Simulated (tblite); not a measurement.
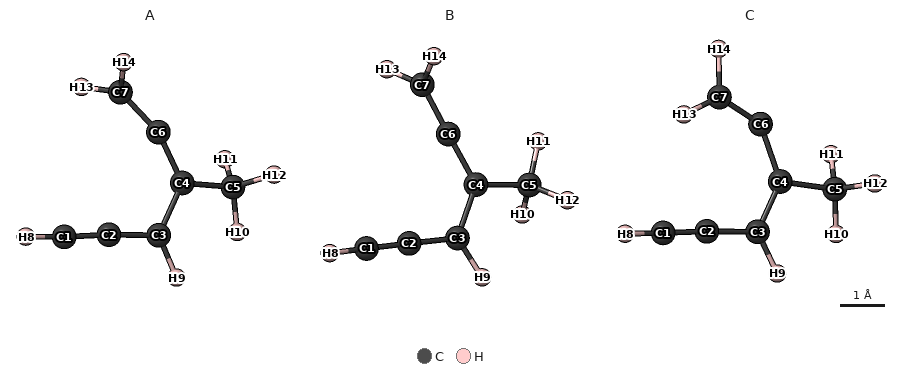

3 geometries from one relaxation of C₇H₇ (multiplicity 2), in shuffled order. The picture is a ball-and-stick view, seen at a tilt.

Theory: GFN2-xTB geometry optimisation, gas phase (tblite 0.8.0). 

Order the frames from highest to lowest energy.

C, A, B. They are steps 0, 37, 124, at +1.070 eV, +0.140 eV relative to the last. H13 moves most after the best rigid fit: 1.84 Å. By element the largest moves are H 1.84 Å, C 0.43 Å. Among the contacts that change: C3–C4 1.330 → 1.408 Å, C4–C6 1.401 → 1.334 Å, C2–C3 1.421 → 1.380 Å, C5–H11 1.109 → 1.087 Å. Bond angles that change, for instance: C4–C6–C7 139.4° → 178.9°, C6–C7–H13 129.5° → 122.3°, C3–C4–C6 129.2° → 122.6°. Among other motions, groups turn about C4–C5 by about 35°. After 124 geometry steps the energy has fallen by 1.070 eV. The run took 0.4 s on 1 thread of AMD EPYC 9R45 96-Core Processor (shared host).
